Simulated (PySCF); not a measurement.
# C5H8 (Bicyclo[2.1.0]pentane): levels of theory compared

Aim: a comparison of 5 runs (HF/3-21G, HF/def2-SVP, HF/aug-cc-pVDZ, SVWN5/6-311+G**, MP2/cc-pVDZ) of C5H8 (Bicyclo[2.1.0]pentane). Input form: a Python script.

The results are computed with PySCF 2.14.0.

## Step 1: Starting point

C5H8: 13 atoms, total charge 0, spin state singlet. As SMILES, `C1CC2CC12`. The coordinates come from a GFN2-xTB relaxation.

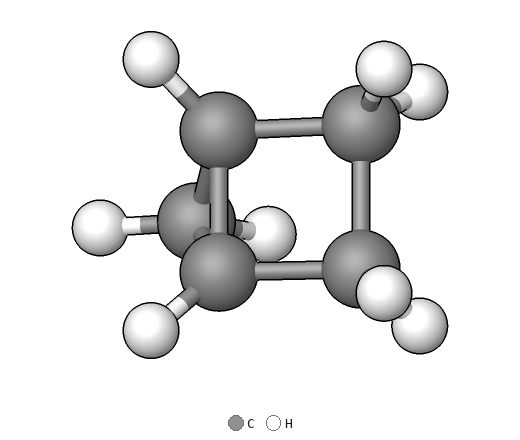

The structure, seen from a chosen angle (carbon grey, hydrogen white).

## Step 2: Energy and gradient at HF/3-21G (run 1)

Input file run.py:

```python
# Bicyclo[2.1.0]pentane
import pyscf.grad
from pyscf import gto

mol = gto.Mole()
mol.atom = '''
C     -1.504808     1.320711    -1.206269
C     -1.725679    -1.498458    -0.490535
C      0.349202    -1.127467     1.469942
C      2.677969    -0.161968     0.188160
C      0.564745     1.624654     0.771311
H     -0.928101     1.716552    -3.144051
H     -3.205599     2.393244    -0.780192
H     -3.548206    -1.978468     0.329814
H     -1.286034    -2.845285    -1.985970
H      0.392761    -2.024407     3.298063
H      4.352625     0.000189     1.343803
H      3.054421    -0.683230    -1.750056
H      0.806705     3.263954     1.955980
'''
mol.spin = 0
mol.unit = 'bohr'
mol.verbose = 4
mol.charge = 0
mol.basis = '3-21g'
mol.max_memory = 1860
mol.build()

myscf = mol.RHF()
myscf.conv_tol = 1e-10
myscf.kernel()
if not myscf.converged:
    myscf = myscf.newton().run(myscf.mo_coeff, myscf.mo_occ)

etot = myscf.e_tot
print(f'total energy: {etot:.8f} hartree')
grad = myscf.Gradients().kernel()
myscf.analyze()
```

Run with:

```sh
OMP_NUM_THREADS=1 python run.py
```

Output:

```text
PySCF version 2.14.0

[... 87 lines left out ...]
MO #1   energy= -11.1718181676196  occ= 2
[... 11 lines left out ...]
MO #13  energy= -0.599183929872306 occ= 2
[... 11 lines left out ...]
MO #25  energy= 0.342073028437393  occ= 0
[... 11 lines left out ...]
MO #37  energy= 0.998787690919476  occ= 0
[... 11 lines left out ...]
MO #49  energy= 1.34174239299156   occ= 0
[... 11 lines left out ...]
MO #61  energy= 2.71030222027076   occ= 0
[... 77 lines left out ...]
Dipole moment(X, Y, Z, Debye): -0.12059,  0.06915,  0.23505
```

Run time: 4.5 s. Hardware: 1 thread of Intel Xeon at 2.50GHz (Skylake/Cascade Lake), shared host; peak memory 0.13 GiB.

## Step 3: Energy and forces at HF/def2-SVP (run 2)

Input file input.py:

```python
import pyscf.grad
from pyscf import gto

mol = gto.Mole()
mol.atom = '''
C     -0.796310     0.698890    -0.638330
C     -0.913190    -0.792950    -0.259580
C      0.184790    -0.596630     0.777860
C      1.417120    -0.085710     0.099570
C      0.298850     0.859730     0.408160
H     -0.491130     0.908360    -1.663760
H     -1.696330     1.266450    -0.412860
H     -1.877630    -1.046960     0.174530
H     -0.680540    -1.505660    -1.050930
H      0.207840    -1.071270     1.745260
H      2.303310     0.000100     0.711110
H      1.616330    -0.361550    -0.926090
H      0.426890     1.727210     1.035060
'''
mol.verbose = 3
mol.basis = 'def2-svp'
mol.charge = 0
mol.max_memory = 1860
mol.build()

hf = mol.RHF()
hf.conv_tol = 1e-10
hf.kernel()
if not hf.converged:
    hf = hf.newton().run(hf.mo_coeff, hf.mo_occ)

e_tot = hf.e_tot
print('E = %.10f Eh' % e_tot)
grad = hf.Gradients().kernel()
dip = hf.dip_moment()
pop, q = hf.mulliken_pop()
```

Run with:

```sh
OMP_NUM_THREADS=1 python input.py
```

Output:

```text
converged SCF energy = -193.78753632725
[... 9 lines left out ...]
Dipole moment(X, Y, Z, Debye): -0.11999,  0.06269,  0.20991
[... 124 lines left out ...]
charge of   12H =      0.04096
```

Run time: 29 s. Hardware: 1 thread of Intel Xeon at 2.50GHz (Skylake/Cascade Lake), shared host; peak memory 0.26 GiB.

Run 3 isn't shown in full; the table further down has it.

## Step 4: Energy and gradient at SVWN5/6-311+G(d,p) (run 4)

Input file job.py:

```python
import pyscf.grad
from pyscf import gto, dft

system = gto.Mole()
system.atom = '''
C       -0.796310       0.698890      -0.638330
C       -0.913190      -0.792950      -0.259580
C        0.184790      -0.596630       0.777860
C        1.417120      -0.085710       0.099570
C        0.298850       0.859730       0.408160
H       -0.491130       0.908360      -1.663760
H       -1.696330       1.266450      -0.412860
H       -1.877630      -1.046960       0.174530
H       -0.680540      -1.505660      -1.050930
H        0.207840      -1.071270       1.745260
H        2.303310       0.000100       0.711110
H        1.616330      -0.361550      -0.926090
H        0.426890       1.727210       1.035060
'''
system.charge = 0
system.verbose = 3
system.basis = '6-311+g**'
system.spin = 0
system.max_memory = 1860
system.build()

mf = dft.RKS(system, xc='svwn')
mf.conv_tol = 1e-10
mf.grids.level = 5
mf.kernel()
if not mf.converged:
    mf = mf.newton().run(mf.mo_coeff, mf.mo_occ)

e_final = mf.e_tot
print(f'total energy: {e_final:.8f} hartree')
grad = mf.Gradients().kernel()
dip = mf.dip_moment()
pop, q = mf.mulliken_pop()
```

Run with:

```sh
OMP_NUM_THREADS=1 python job.py
```

Output:

```text
converged SCF energy = -193.499382489725
total energy: -193.49938249 hartree
[... 8 lines left out ...]
Dipole moment(X, Y, Z, Debye): -0.14248,  0.06723,  0.22085
[... 172 lines left out ...]
charge of   12H =      0.16966
```

Run time: 2.4 min. Hardware: 1 thread of Intel Xeon at 2.50GHz (Skylake/Cascade Lake), shared host; peak memory 1.2 GiB.

## Step 5: Energy and gradient at MP2/cc-pVDZ (run 5)

Input file calc.py:

```python
from pyscf import gto, mp

molecule = gto.Mole()
molecule.atom = '''
C     -1.504808     1.320711    -1.206269
C     -1.725679    -1.498458    -0.490535
C      0.349202    -1.127467     1.469942
C      2.677969    -0.161968     0.188160
C      0.564745     1.624654     0.771311
H     -0.928101     1.716552    -3.144051
H     -3.205599     2.393244    -0.780192
H     -3.548206    -1.978468     0.329814
H     -1.286034    -2.845285    -1.985970
H      0.392761    -2.024407     3.298063
H      4.352625     0.000189     1.343803
H      3.054421    -0.683230    -1.750056
H      0.806705     3.263954     1.955980
'''
molecule.basis = 'cc-pvdz'
molecule.unit = 'bohr'
molecule.charge = 0
molecule.spin = 0
molecule.verbose = 4
molecule.max_memory = 1860
molecule.build()

myscf = molecule.RHF()
myscf.conv_tol = 1e-10
myscf.kernel()
if not myscf.converged:
    myscf = myscf.newton().run(myscf.mo_coeff, myscf.mo_occ)

pt = mp.MP2(myscf, frozen=5).run()
e_final = pt.e_tot
print('E = %.10f Eh' % e_final)
grad = pt.nuc_grad_method().kernel()
dip = myscf.dip_moment()
pop, q = myscf.mulliken_pop()
```

Run with:

```sh
OMP_NUM_THREADS=1 python calc.py
```

Output:

```text
PySCF version 2.14.0

[... 67 lines left out ...]
converged SCF energy = -193.939975761624
[... 17 lines left out ...]
Dipole moment(X, Y, Z, Debye): -0.11535,  0.06617,  0.22511
[... 124 lines left out ...]
charge of   12H =      0.00623
```

Wall time 66 s (1 thread of Intel Xeon at 2.50GHz (Skylake/Cascade Lake), shared host); peak memory 0.78 GiB.

## Step 6: Overview of the runs

```
run            level  integration grid  frozen core orbitals  energy (Eh)  dipole moment (D) of the reference  HOMO energy (eV)  LUMO energy (eV)  wall time
  1         HF/3-21G                 –                     –  -192.837465                                0.27            -10.33              7.24      4.5 s
  2      HF/def2-SVP                 –                     –  -193.787536                                0.25            -10.41              5.10       29 s
  3   HF/aug-cc-pVDZ                 –                     –  -193.946296                                0.25            -10.27              1.00      3 min
  4  SVWN5/6-311+G**                 5                     –  -193.499382                                0.27             -6.34             -0.07    2.4 min
  5      MP2/cc-pVDZ                 –                     5  -194.631625                                0.26            -10.28              5.15       66 s
```

## Step 7: Outcome

| quantity | value |
| --- | --- |
| run 5: total energy | -194.63163 Eh |
| run 5: dipole moment (Hartree–Fock density) | 0.26 D |
| run 5: HOMO energy (Hartree–Fock orbitals) | -10.28 eV |
| run 5: LUMO energy (Hartree–Fock orbitals) | 5.15 eV |
| run 5: HOMO–LUMO gap (Hartree–Fock orbitals) | 15.43 eV |
| run 5: correlation energy (5 core orbitals frozen) | -691.6 mEh |
| run 5: largest force on an atom | 0.847 eV/Å |

What this shows: Over runs 1, 2, 3, 4 the dipole moment (its size) runs from 0.25 D (HF/def2-SVP) to 0.27 D (HF/3-21G). Over runs 1, 2, 3, 4 the HOMO–LUMO gap runs from 6.26 eV (SVWN5/6-311+G**) to 17.57 eV (HF/3-21G). The two ends differ in method and basis. All runs together took 7.1 min, the longest 3 min.
